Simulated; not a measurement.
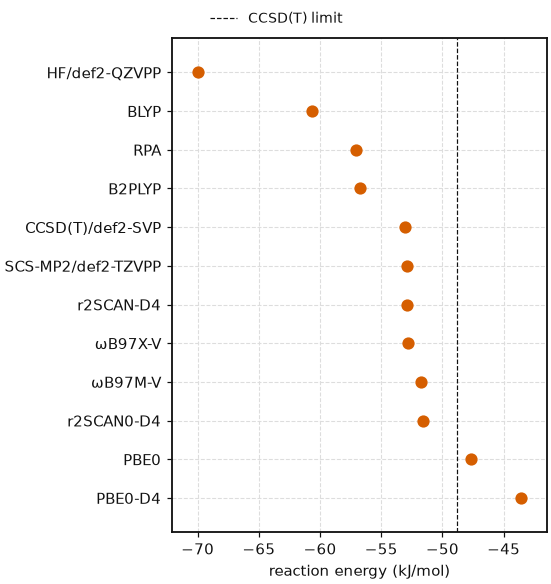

Electronic reaction energy of SiN₂H₄Cl₂ (N[Si](N)(Cl)Cl) + HF (F) → SiN₂H₄ClF (N[Si](N)(F)Cl) + HCl (Cl) (SMILES in brackets) at several levels (functionals in def2-TZVPP unless a basis is named), isolated molecules at PBE0-D4 triple-zeta geometries, minima by their frequencies, no zero-point or thermal terms. The line is frozen-core CCSD(T) at the basis limit (MP2 extrapolated from triple and quadruple zeta, plus CCSD(T) less MP2 in a smaller set). RPA and B2PLYP hold a correlation term that converges slowly with the basis, so part of the distance to the limit is basis error. No dispersion term is added to BLYP, B2PLYP and PBE0. The distance of CCSD(T)/def2-SVP and SCS-MP2/def2-TZVPP to the limit includes basis error. The limit lies 5.1 kJ/mol from CCSD(T)/def2-TZVPP, so the line itself is uncertain by a part of that.

What do zero-point energy and temperature add?

Zero-point change −3.7 kJ/mol; at 298.15 K and 1 bar the CCSD(T) limit plus thermal terms gives an enthalpy of reaction of −53.4 and a free energy of −55.6 kJ/mol (harmonic PBE0-D4 modes, ideal gas).

Give the values.

```
             level  kJ/mol  less CCSD(T) limit
     HF/def2-QZVPP   −70.0               −21.2
              BLYP   −60.7               −11.9
               RPA   −57.1                −8.3
            B2PLYP   −56.7                −7.9
  CCSD(T)/def2-SVP   −53.1                −4.2
SCS-MP2/def2-TZVPP   −52.9                −4.1
         r2SCAN-D4   −52.9                −4.0
           ωB97X-V   −52.8                −4.0
           ωB97M-V   −51.7                −2.9
        r2SCAN0-D4   −51.6                −2.8
              PBE0   −47.7                 1.1
           PBE0-D4   −43.6                 5.3
     CCSD(T) limit   −48.8                 0.0
```
